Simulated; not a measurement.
Consider CH7BClN.

The calculation's input:

```
crystal:
  periodic: [false, false, false]
  atoms:
    - {symbol: B, position_ang: [-0.959051, -0.919757, 0.188560]}
    - {symbol: Cl, position_ang: [0.081142, -2.319798, -0.453339]}
    - {symbol: H, position_ang: [-1.681458, -0.464973, -0.663217]}
    - {symbol: H, position_ang: [-1.507924, -1.218591, 1.219888]}
    - {symbol: H, position_ang: [0.775506, -0.160628, 1.204771]}
    - {symbol: N, position_ang: [0.092805, 0.247318, 0.569702]}
    - {symbol: C, position_ang: [0.784364, 0.866274, -0.574333]}
    - {symbol: H, position_ang: [-0.414796, 0.953712, 1.096142]}
    - {symbol: H, position_ang: [0.035199, 1.316499, -1.223006]}
    - {symbol: H, position_ang: [1.497670, 1.621498, -0.242234]}
    - {symbol: H, position_ang: [1.296545, 0.078448, -1.122832]}
basis:
  gaussian: {orbitals: def2-TZVPP}
hamiltonian: {xc: pbe0, dispersion: d4}
output: {orbitals: {seedname: orbitals}}
```

Run with:

```sh
dft run in.yaml --threads 4 --pin off --events-out ev --progress --plain --max-ram 9574MiB
```

The reactant side of a reaction path; geometry: PBE0-D4/def2-TZVP.

Theory: RKS PBE0-D4/def2-TZVPP.

What can the converged electron density and electron localisation function tell about the bonding?

C–N (1.47 Å): the density is about 1.9 e/Å³ at the midpoint; the ELF peaks at about 0.95 between the atoms, as expected for localised, covalent bonding.
B–N (1.62 Å): ρ at the midpoint is about 1.2 e/Å³; the ELF peaks at about 0.95 between the atoms (a shared but strongly polarised pair).
C–H (1.09 Å): ρ is about 2 e/Å³ halfway; the ELF climbs to about 1 towards the hydrogen, as it does in any bond to H: an ordinary covalent bond to hydrogen.
B–H (1.21 Å): ρ at the midpoint is about 1.2 e/Å³; the ELF climbs to about 1 towards the hydrogen (an ordinary covalent bond to hydrogen).

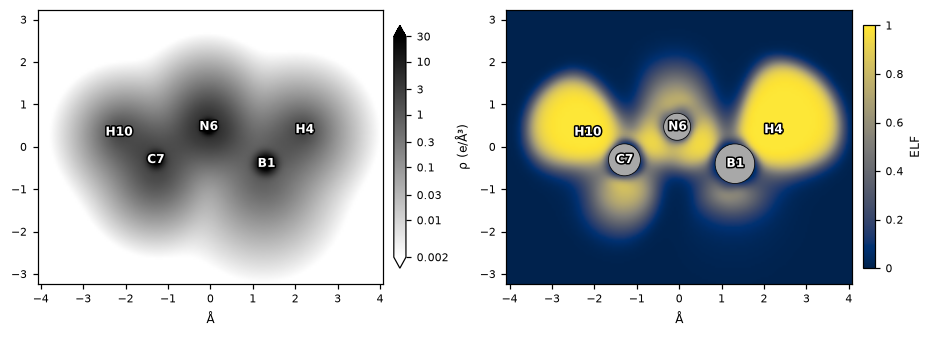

Computed electron density and electron localisation function on the plane of atoms H4, B1 and N6, in this order. Grey discs cover the atomic cores in the ELF map. 

Timing: the PBE0-D4/def2-TZVPP run behind this (11 atoms in its input) needed 2.4 s of wall time on 4 threads of Arm Neoverse V1. The host was shared with other jobs. The program was a development build.
